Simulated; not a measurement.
# Al2ClH2O3: the cost of one run

Method: PBE0-D4/def2-TZVP structures, single points in def2-TZVPP, no counterpoise correction; program: unnamed code, Gaussian basis.

Levels: SPW92, PBE-D4, BLYP-D4, r2SCAN-D4, B97M-V, PBE0-D4, B3LYP-D4, r2SCAN0-D4, BHLYP-D4, CAM-B3LYP-D4, wB97X-V, wB97M-V, B2PLYP, PBE-QIDH, RPA on PBE, Hartree-Fock, MP2, CCSD, CCSD(T).

Correlated methods freeze the cores. Orbitals are unrestricted. B3LYP uses VWN-RPA correlation. B2PLYP carries no dispersion term here.

94 further runs of the same task are left out: 94 set aside as unsound or not needed.

## Step 1: Starting geometry

The complex: 11 atoms, charge 0, spin multiplicity 2.

Atoms are counted from 1 here; the program's logs count them from 0.

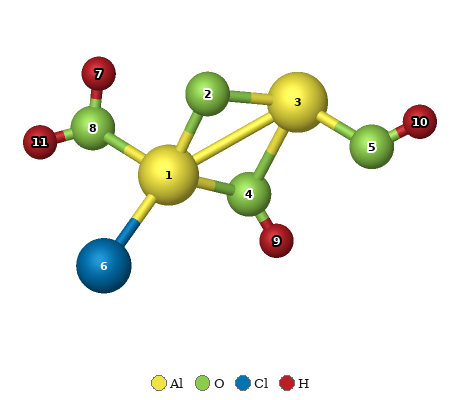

Start geometry, drawn with aluminium yellow, oxygen green, chlorine blue, hydrogen red; atoms are numbered from 1 in the order of the file.

Coordinates:

```xyz
11

Al    0.2554   -0.0710    0.8408
O     1.2314   -0.0600   -0.5399
Al   -0.0524   -0.2176   -1.7410
O    -1.2375   -0.0793   -0.1193
O    -0.5397   -1.7748   -2.2953
Cl    0.2975   -1.0090    2.7224
H     1.1968    2.1051    0.7332
O     0.5630    1.7578    1.3790
H    -2.0273   -0.6130   -0.0230
H    -0.5655   -1.9707   -3.2303
H     0.8782    1.9326    2.2734
```

Its parts: Al₂ClH₂O₃ radical holds atoms 1, 2, 3, 4, 5, 6, 9, 10; H₂O holds atoms 7, 8, 11. Each part counts its atoms afresh in its own runs.

## Step 2: Relaxing Al₂ClH₂O₃ radical alone

Input file relax-a/in.yaml:

```yaml
crystal:
  periodic: [false, false, false]
  atoms:
    - {symbol: Al, position_ang: [0.255424, -0.071005, 0.840766]}
    - {symbol: O, position_ang: [1.231434, -0.060036, -0.539911]}
    - {symbol: Al, position_ang: [-0.052419, -0.217625, -1.740994]}
    - {symbol: O, position_ang: [-1.237500, -0.079304, -0.119271]}
    - {symbol: O, position_ang: [-0.539679, -1.774752, -2.295286]}
    - {symbol: Cl, position_ang: [0.297461, -1.008985, 2.722358]}
    - {symbol: H, position_ang: [-2.027333, -0.612968, -0.023024]}
    - {symbol: H, position_ang: [-0.565492, -1.970726, -3.230259]}
basis:
  gaussian: {orbitals: def2-TZVP}
magnetization: {spin_polarized: true, initial_magnetization: 1}
hamiltonian: {xc: pbe0, dispersion: d4}
relax: {f_tol: 0.005, max_steps: 200}
```

Launch:

```bash
$ dft run in.yaml --threads 4 --pin off --events-out ev --progress --plain --max-ram 66560MiB --backend cuda --devices 0, --max-vram 37GiB
```

What time and memory should one allow on 1 × a share of an NVIDIA H100 with 4 threads of AMD EPYC 7R13, shared host?

About 36 s, with a peak of 0.92 GiB on the host.
